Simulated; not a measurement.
**Molecular dynamics, with input and output: AlPH$_{5}$F (part 1 of 3)**

System: AlPH$_{5}$F.
Method: RKS PBE0-D4/def2-SVP.

It belongs to a series of runs on one base structure; here: dynamics from the highest image of the converged band. Figures and captions count atoms from 1; the log counts them from 0 in places.

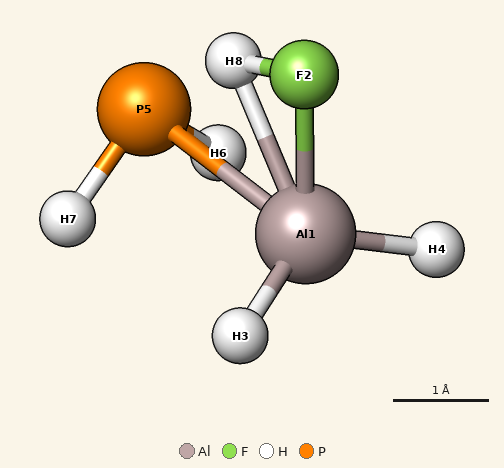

*The input geometry (ball-and-stick view, seen at a tilt; atoms are numbered from 1 in the order of the input). Sticks mark near contacts.*

Bond lengths as drawn: Al–F 1.89 Å, Al–H 1.58 to 1.97 Å, Al–P 2.55 Å, F–H 1.12 Å and H–P 1.42 Å.

## Input
```yaml
crystal:
  periodic: [false, false, false]
  atoms:
    - { symbol: Al, position_ang: [0.081931, -0.367168, -0.001723] }
    - { symbol: F, position_ang: [-0.121178, 0.062296, 1.827557] }
    - { symbol: H, position_ang: [1.501356, 0.130887, -0.491457] }
    - { symbol: H, position_ang: [-1.298087, -0.135174, -0.739947] }
    - { symbol: P, position_ang: [0.202298, -2.655215, 1.106228] }
    - { symbol: H, position_ang: [-0.77087, -2.992862, 0.126479] }
    - { symbol: H, position_ang: [1.378836, -2.785761, 0.319284] }
    - { symbol: H, position_ang: [-0.016787, -1.056604, 1.845179] }
basis:
  gaussian: { orbitals: def2-SVP }
hamiltonian:
  xc: pbe0
  dispersion: d4
md:
  timestep: 0.5
  n_steps: 200
  ensemble: nve
  temperature: 100.0
  initial_velocities: maxwell_boltzmann
  seed: 4811
```

Hardware: 1 thread of Arm Neoverse V1, 24 GiB of memory available, shared host.

Command:
```bash
dft run input.yaml --threads 1 --pin off --max-ram 2048MiB --backend cpu --events-out ev --progress --plain --runs-dir out
```

## Log
```
Engine: dft, aarch64-unknown-linux-gnu
Functional definition: PBE0
  parameter a = 0.25
  parameter kappa = 0.804
  parameter beta = 0.06672455060314922
  exchange = (1 - a)*pbe_x(kappa = kappa, mu = beta*pi^2/3) + a*exact_x
  correlation = pbe_c(beta = beta)
761 factors; integrals over basis functions are off by at most 3.6e-4 eV
mean field evaluation 1: about -18666.3483 eV, gradient 2.4e1 eV
mean field evaluation 2: about -18665.6826 eV, gradient 3.4e1 eV
mean field evaluation 4: about -18667.4322 eV, gradient 6.8e-1 eV
mean field evaluation 8: about -18667.4409 eV, gradient 8.5e-3 eV
mean field -18667.44088633 eV, -686.0157993268 hartree, gradient 8.2e-6 eV, S^2 0.000000; 0 other end points of the search recorded, 0 dependent functions left out
the calculation of the forces begins
reference -18667.44091410 eV, -686.0158003473 hartree; 21, 21 occupied and 54, 54 virtual orbitals, 761 factors
md step     0: t =     0.00 fs  T =   100.0 K  F+E_penalty+E_count = -18667.55874849 eV  E_kin = 0.077556 eV  conserved = -18667.48119250 eV  (23 SCF iters)
these checks for a lower state are left out or cut short: starts, cluster_reference, orbital_swaps, neighbouring_geometries, increment
761 factors; integrals over basis functions are off by at most 3.6e-4 eV
mean field evaluation 16: about -18667.4392 eV, gradient 3.9e-1 eV
mean field -18667.43960256 eV, -686.0157521489 hartree, gradient 1.3e-5 eV, S^2 0.000000; 0 other end points of the search recorded, 0 dependent functions left out
the calculation of the forces begins
reference -18667.43963034 eV, -686.0157531698 hartree; 21, 21 occupied and 54, 54 virtual orbitals, 761 factors
md step     1: t =     0.50 fs  T =    98.3 K  F+E_penalty+E_count = -18667.55739548 eV  E_kin = 0.076221 eV  conserved = -18667.48117441 eV  (22 SCF iters)
[... from here on the SCF iterations and repeated set-up lines of each step are left out, up to the last step ...]
md step     2: t =     1.00 fs  T =    93.2 K  F+E_penalty+E_count = -18667.55339562 eV  E_kin = 0.072259 eV  conserved = -18667.48113693 eV  (22 SCF iters)
md step     3: t =     1.50 fs  T =    85.4 K  F+E_penalty+E_count = -18667.54731773 eV  E_kin = 0.066231 eV  conserved = -18667.48108644 eV  (22 SCF iters)
md step     4: t =     2.00 fs  T =    76.0 K  F+E_penalty+E_count = -18667.53994372 eV  E_kin = 0.058914 eV  conserved = -18667.48103012 eV  (22 SCF iters)
md step     5: t =     2.50 fs  T =    66.0 K  F+E_penalty+E_count = -18667.53215603 eV  E_kin = 0.051181 eV  conserved = -18667.48097474 eV  (22 SCF iters)
md step     6: t =     3.00 fs  T =    56.6 K  F+E_penalty+E_count = -18667.52482790 eV  E_kin = 0.043902 eV  conserved = -18667.48092632 eV  (22 SCF iters)
md step     7: t =     3.50 fs  T =    48.8 K  F+E_penalty+E_count = -18667.51872680 eV  E_kin = 0.037837 eV  conserved = -18667.48088944 eV  (21 SCF iters)
md step     8: t =     4.00 fs  T =    43.3 K  F+E_penalty+E_count = -18667.51443968 eV  E_kin = 0.033573 eV  conserved = -18667.48086715 eV  (21 SCF iters)
md step     9: t =     4.50 fs  T =    40.6 K  F+E_penalty+E_count = -18667.51232352 eV  E_kin = 0.031463 eV  conserved = -18667.48086065 eV  (21 SCF iters)
md step    10: t =     5.00 fs  T =    40.8 K  F+E_penalty+E_count = -18667.51248308 eV  E_kin = 0.031613 eV  conserved = -18667.48086977 eV  (21 SCF iters)
md step    11: t =     5.50 fs  T =    43.7 K  F+E_penalty+E_count = -18667.51477365 eV  E_kin = 0.033881 eV  conserved = -18667.48089286 eV  (21 SCF iters)
md step    12: t =     6.00 fs  T =    48.9 K  F+E_penalty+E_count = -18667.51882694 eV  E_kin = 0.037900 eV  conserved = -18667.48092731 eV  (22 SCF iters)
md step    13: t =     6.50 fs  T =    55.6 K  F+E_penalty+E_count = -18667.52409526 eV  E_kin = 0.043126 eV  conserved = -18667.48096944 eV  (22 SCF iters)
md step    14: t =     7.00 fs  T =    63.0 K  F+E_penalty+E_count = -18667.52991128 eV  E_kin = 0.048896 eV  conserved = -18667.48101492 eV  (22 SCF iters)
md step    15: t =     7.50 fs  T =    70.3 K  F+E_penalty+E_count = -18667.53555851 eV  E_kin = 0.054499 eV  conserved = -18667.48105909 eV  (22 SCF iters)
md step    16: t =     8.00 fs  T =    76.4 K  F+E_penalty+E_count = -18667.54034895 eV  E_kin = 0.059252 eV  conserved = -18667.48109714 eV  (25 SCF iters)
md step    17: t =     8.50 fs  T =    80.7 K  F+E_penalty+E_count = -18667.54370287 eV  E_kin = 0.062579 eV  conserved = -18667.48112346 eV  (26 SCF iters)
md step    18: t =     9.00 fs  T =    82.6 K  F+E_penalty+E_count = -18667.54522890 eV  E_kin = 0.064095 eV  conserved = -18667.48113404 eV  (25 SCF iters)
md step    19: t =     9.50 fs  T =    82.1 K  F+E_penalty+E_count = -18667.54479003 eV  E_kin = 0.063664 eV  conserved = -18667.48112576 eV  (24 SCF iters)
md step    20: t =    10.00 fs  T =    79.2 K  F+E_penalty+E_count = -18667.54255061 eV  E_kin = 0.061453 eV  conserved = -18667.48109779 eV  (24 SCF iters)
md step    21: t =    10.50 fs  T =    74.7 K  F+E_penalty+E_count = -18667.53898805 eV  E_kin = 0.057936 eV  conserved = -18667.48105180 eV  (27 SCF iters)
md step    22: t =    11.00 fs  T =    69.5 K  F+E_penalty+E_count = -18667.53485911 eV  E_kin = 0.053866 eV  conserved = -18667.48099267 eV  (27 SCF iters)
md step    23: t =    11.50 fs  T =    64.7 K  F+E_penalty+E_count = -18667.53111520 eV  E_kin = 0.050186 eV  conserved = -18667.48092957 eV  (27 SCF iters)
md step    24: t =    12.00 fs  T =    61.8 K  F+E_penalty+E_count = -18667.52876663 eV  E_kin = 0.047894 eV  conserved = -18667.48087272 eV  (27 SCF iters)
md step    25: t =    12.50 fs  T =    61.7 K  F+E_penalty+E_count = -18667.52872127 eV  E_kin = 0.047889 eV  conserved = -18667.48083273 eV  (27 SCF iters)
md step    26: t =    13.00 fs  T =    65.5 K  F+E_penalty+E_count = -18667.53162351 eV  E_kin = 0.050806 eV  conserved = -18667.48081702 eV  (27 SCF iters)
md step    27: t =    13.50 fs  T =    73.4 K  F+E_penalty+E_count = -18667.53773534 eV  E_kin = 0.056906 eV  conserved = -18667.48082923 eV  (27 SCF iters)
md step    28: t =    14.00 fs  T =    85.1 K  F+E_penalty+E_count = -18667.54688470 eV  E_kin = 0.066017 eV  conserved = -18667.48086750 eV  (27 SCF iters)
md step    29: t =    14.50 fs  T =   100.0 K  F+E_penalty+E_count = -18667.55849642 eV  E_kin = 0.077571 eV  conserved = -18667.48092500 eV  (27 SCF iters)
md step    30: t =    15.00 fs  T =   117.0 K  F+E_penalty+E_count = -18667.57169576 eV  E_kin = 0.090703 eV  conserved = -18667.48099297 eV  (27 SCF iters)
md step    31: t =    15.50 fs  T =   134.6 K  F+E_penalty+E_count = -18667.58545215 eV  E_kin = 0.104391 eV  conserved = -18667.48106129 eV  (27 SCF iters)
md step    32: t =    16.00 fs  T =   151.6 K  F+E_penalty+E_count = -18667.59873369 eV  E_kin = 0.117612 eV  conserved = -18667.48112209 eV  (27 SCF iters)
md step    33: t =    16.50 fs  T =   166.9 K  F+E_penalty+E_count = -18667.61063691 eV  E_kin = 0.129467 eV  conserved = -18667.48116959 eV  (27 SCF iters)
md step    34: t =    17.00 fs  T =   179.6 K  F+E_penalty+E_count = -18667.62048086 eV  E_kin = 0.139281 eV  conserved = -18667.48120021 eV  (27 SCF iters)
md step    35: t =    17.50 fs  T =   189.1 K  F+E_penalty+E_count = -18667.62786493 eV  E_kin = 0.146653 eV  conserved = -18667.48121150 eV  (27 SCF iters)
md step    36: t =    18.00 fs  T =   195.3 K  F+E_penalty+E_count = -18667.63270525 eV  E_kin = 0.151502 eV  conserved = -18667.48120277 eV  (27 SCF iters)
md step    37: t =    18.50 fs  T =   198.7 K  F+E_penalty+E_count = -18667.63525606 eV  E_kin = 0.154084 eV  conserved = -18667.48117184 eV  (27 SCF iters)
md step    38: t =    19.00 fs  T =   199.9 K  F+E_penalty+E_count = -18667.63613084 eV  E_kin = 0.155013 eV  conserved = -18667.48111795 eV  (24 SCF iters)
md step    39: t =    19.50 fs  T =   200.2 K  F+E_penalty+E_count = -18667.63630511 eV  E_kin = 0.155263 eV  conserved = -18667.48104252 eV  (27 SCF iters)
md step    40: t =    20.00 fs  T =   201.3 K  F+E_penalty+E_count = -18667.63708080 eV  E_kin = 0.156129 eV  conserved = -18667.48095148 eV  (27 SCF iters)
md step    41: t =    20.50 fs  T =   205.2 K  F+E_penalty+E_count = -18667.63998149 eV  E_kin = 0.159125 eV  conserved = -18667.48085653 eV  (27 SCF iters)
md step    42: t =    21.00 fs  T =   213.8 K  F+E_penalty+E_count = -18667.64656291 eV  E_kin = 0.165789 eV  conserved = -18667.48077431 eV  (27 SCF iters)
md step    43: t =    21.50 fs  T =   228.8 K  F+E_penalty+E_count = -18667.65815362 eV  E_kin = 0.177431 eV  conserved = -18667.48072258 eV  (28 SCF iters)
md step    44: t =    22.00 fs  T =   251.3 K  F+E_penalty+E_count = -18667.67558100 eV  E_kin = 0.194866 eV  conserved = -18667.48071548 eV  (22 SCF iters)
md step    45: t =    22.50 fs  T =   281.3 K  F+E_penalty+E_count = -18667.69895988 eV  E_kin = 0.218202 eV  conserved = -18667.48075815 eV  (23 SCF iters)
md step    46: t =    23.00 fs  T =   318.2 K  F+E_penalty+E_count = -18667.72761858 eV  E_kin = 0.246774 eV  conserved = -18667.48084467 eV  (27 SCF iters)
md step    47: t =    23.50 fs  T =   360.0 K  F+E_penalty+E_count = -18667.76019345 eV  E_kin = 0.279234 eV  conserved = -18667.48095986 eV  (27 SCF iters)
md step    48: t =    24.00 fs  T =   404.6 K  F+E_penalty+E_count = -18667.79486718 eV  E_kin = 0.313783 eV  conserved = -18667.48108369 eV  (27 SCF iters)
md step    49: t =    24.50 fs  T =   449.3 K  F+E_penalty+E_count = -18667.82968275 eV  E_kin = 0.348486 eV  conserved = -18667.48119646 eV  (27 SCF iters, 3 dispersion substeps)
md step    50: t =    25.00 fs  T =   492.0 K  F+E_penalty+E_count = -18667.86285414 eV  E_kin = 0.381571 eV  conserved = -18667.48128288 eV  (26 SCF iters, 3 dispersion substeps)
md step    51: t =    25.50 fs  T =   530.8 K  F+E_penalty+E_count = -18667.89301266 eV  E_kin = 0.411679 eV  conserved = -18667.48133362 eV  (27 SCF iters, 3 dispersion substeps)
md step    52: t =    26.00 fs  T =   564.8 K  F+E_penalty+E_count = -18667.91936161 eV  E_kin = 0.438017 eV  conserved = -18667.48134510 eV  (27 SCF iters, 3 dispersion substeps)
md step    53: t =    26.50 fs  T =   593.7 K  F+E_penalty+E_count = -18667.94173905 eV  E_kin = 0.460421 eV  conserved = -18667.48131852 eV  (27 SCF iters, 3 dispersion substeps)
md step    54: t =    27.00 fs  T =   618.1 K  F+E_penalty+E_count = -18667.96060108 eV  E_kin = 0.479342 eV  conserved = -18667.48125900 eV  (27 SCF iters, 3 dispersion substeps)
md step    55: t =    27.50 fs  T =   639.2 K  F+E_penalty+E_count = -18667.97693875 eV  E_kin = 0.495763 eV  conserved = -18667.48117568 eV  (27 SCF iters, 3 dispersion substeps)
md step    56: t =    28.00 fs  T =   658.9 K  F+E_penalty+E_count = -18667.99213295 eV  E_kin = 0.511053 eV  conserved = -18667.48108027 eV  (27 SCF iters, 3 dispersion substeps)
md step    57: t =    28.50 fs  T =   679.2 K  F+E_penalty+E_count = -18668.00775719 eV  E_kin = 0.526769 eV  conserved = -18667.48098853 eV  (23 SCF iters, 3 dispersion substeps)
md step    58: t =    29.00 fs  T =   702.0 K  F+E_penalty+E_count = -18668.02533076 eV  E_kin = 0.544413 eV  conserved = -18667.48091740 eV  (27 SCF iters, 3 dispersion substeps)
md step    59: t =    29.50 fs  T =   728.7 K  F+E_penalty+E_count = -18668.04605062 eV  E_kin = 0.565167 eV  conserved = -18667.48088369 eV  (27 SCF iters, 3 dispersion substeps)
md step    60: t =    30.00 fs  T =   760.3 K  F+E_penalty+E_count = -18668.07053398 eV  E_kin = 0.589635 eV  conserved = -18667.48089918 eV  (26 SCF iters, 3 dispersion substeps)
md step    61: t =    30.50 fs  T =   796.4 K  F+E_penalty+E_count = -18668.09862787 eV  E_kin = 0.617658 eV  conserved = -18667.48096989 eV  (27 SCF iters, 3 dispersion substeps)
md step    62: t =    31.00 fs  T =   835.8 K  F+E_penalty+E_count = -18668.12932704 eV  E_kin = 0.648235 eV  conserved = -18667.48109163 eV  (26 SCF iters, 3 dispersion substeps)
md step    63: t =    31.50 fs  T =   876.3 K  F+E_penalty+E_count = -18668.16084489 eV  E_kin = 0.679596 eV  conserved = -18667.48124899 eV  (26 SCF iters, 3 dispersion substeps)
md step    64: t =    32.00 fs  T =   914.7 K  F+E_penalty+E_count = -18668.19085132 eV  E_kin = 0.709434 eV  conserved = -18667.48141712 eV  (27 SCF iters, 3 dispersion substeps)
md step    65: t =    32.50 fs  T =   948.1 K  F+E_penalty+E_count = -18668.21685915 eV  E_kin = 0.735294 eV  conserved = -18667.48156527 eV  (27 SCF iters, 3 dispersion substeps)
md step    66: t =    33.00 fs  T =   973.5 K  F+E_penalty+E_count = -18668.23670578 eV  E_kin = 0.755045 eV  conserved = -18667.48166111 eV  (27 SCF iters, 3 dispersion substeps)
md step    67: t =    33.50 fs  T =   989.4 K  F+E_penalty+E_count = -18668.24904431 eV  E_kin = 0.767365 eV  conserved = -18667.48167947 eV  (27 SCF iters, 3 dispersion substeps)
md step    68: t =    34.00 fs  T =   995.6 K  F+E_penalty+E_count = -18668.25372015 eV  E_kin = 0.772109 eV  conserved = -18667.48161086 eV  (27 SCF iters, 3 dispersion substeps)
md step    69: t =    34.50 fs  T =   993.4 K  F+E_penalty+E_count = -18668.25190265 eV  E_kin = 0.770435 eV  conserved = -18667.48146812 eV  (27 SCF iters, 3 dispersion substeps)
md step    70: t =    35.00 fs  T =   985.9 K  F+E_penalty+E_count = -18668.24587586 eV  E_kin = 0.764589 eV  conserved = -18667.48128658 eV  (27 SCF iters, 3 dispersion substeps)
md step    71: t =    35.50 fs  T =   976.6 K  F+E_penalty+E_count = -18668.23849180 eV  E_kin = 0.757377 eV  conserved = -18667.48111521 eV  (27 SCF iters, 3 dispersion substeps)
md step    72: t =    36.00 fs  T =   968.9 K  F+E_penalty+E_count = -18668.23242844 eV  E_kin = 0.751429 eV  conserved = -18667.48099898 eV  (26 SCF iters, 3 dispersion substeps)
md step    73: t =    36.50 fs  T =   965.2 K  F+E_penalty+E_count = -18668.22950980 eV  E_kin = 0.748548 eV  conserved = -18667.48096188 eV  (27 SCF iters, 3 dispersion substeps)
md step    74: t =    37.00 fs  T =   966.2 K  F+E_penalty+E_count = -18668.23034494 eV  E_kin = 0.749347 eV  conserved = -18667.48099837 eV  (27 SCF iters, 3 dispersion substeps)
md step    75: t =    37.50 fs  T =   971.3 K  F+E_penalty+E_count = -18668.23440932 eV  E_kin = 0.753330 eV  conserved = -18667.48107887 eV  (24 SCF iters, 3 dispersion substeps)
md step    76: t =    38.00 fs  T =   979.1 K  F+E_penalty+E_count = -18668.24049001 eV  E_kin = 0.759325 eV  conserved = -18667.48116465 eV  (27 SCF iters, 3 dispersion substeps)
md step    77: t =    38.50 fs  T =   987.7 K  F+E_penalty+E_count = -18668.24727110 eV  E_kin = 0.766047 eV  conserved = -18667.48122443 eV  (27 SCF iters, 3 dispersion substeps)
md step    78: t =    39.00 fs  T =   996.2 K  F+E_penalty+E_count = -18668.25381827 eV  E_kin = 0.772575 eV  conserved = -18667.48124313 eV  (27 SCF iters, 3 dispersion substeps)
md step    79: t =    39.50 fs  T =  1003.9 K  F+E_penalty+E_count = -18668.25982247 eV  E_kin = 0.778600 eV  conserved = -18667.48122225 eV  (27 SCF iters, 3 dispersion substeps)
md step    80: t =    40.00 fs  T =  1011.4 K  F+E_penalty+E_count = -18668.26559026 eV  E_kin = 0.784416 eV  conserved = -18667.48117456 eV  (27 SCF iters, 3 dispersion substeps)
md step    81: t =    40.50 fs  T =  1019.6 K  F+E_penalty+E_count = -18668.27185700 eV  E_kin = 0.790740 eV  conserved = -18667.48111704 eV  (27 SCF iters, 3 dispersion substeps)
md step    82: t =    41.00 fs  T =  1029.5 K  F+E_penalty+E_count = -18668.27952682 eV  E_kin = 0.798461 eV  conserved = -18667.48106567 eV  (27 SCF iters, 3 dispersion substeps)
md step    83: t =    41.50 fs  T =  1042.3 K  F+E_penalty+E_count = -18668.28942393 eV  E_kin = 0.808392 eV  conserved = -18667.48103177 eV  (27 SCF iters, 3 dispersion substeps)
md step    84: t =    42.00 fs  T =  1058.7 K  F+E_penalty+E_count = -18668.30210829 eV  E_kin = 0.821087 eV  conserved = -18667.48102141 eV  (27 SCF iters, 3 dispersion substeps)
md step    85: t =    42.50 fs  T =  1078.9 K  F+E_penalty+E_count = -18668.31777265 eV  E_kin = 0.836737 eV  conserved = -18667.48103562 eV  (27 SCF iters, 3 dispersion substeps)
md step    86: t =    43.00 fs  T =  1102.6 K  F+E_penalty+E_count = -18668.33621844 eV  E_kin = 0.855147 eV  conserved = -18667.48107128 eV  (27 SCF iters, 3 dispersion substeps)
md step    87: t =    43.50 fs  T =  1129.2 K  F+E_penalty+E_count = -18668.35689467 eV  E_kin = 0.875772 eV  conserved = -18667.48112303 eV  (27 SCF iters, 3 dispersion substeps)
md step    88: t =    44.00 fs  T =  1157.6 K  F+E_penalty+E_count = -18668.37897709 eV  E_kin = 0.897793 eV  conserved = -18667.48118426 eV  (27 SCF iters, 3 dispersion substeps)
md step    89: t =    44.50 fs  T =  1186.5 K  F+E_penalty+E_count = -18668.40146760 eV  E_kin = 0.920219 eV  conserved = -18667.48124883 eV  (27 SCF iters, 3 dispersion substeps)
```

Time and hardware: the PBE0-D4/def2-SVP dynamics run behind this (8 atoms in its input) needed 8.8 min of wall time on one thread of Arm Neoverse V1. The machine was shared with other jobs. The program was a development build.
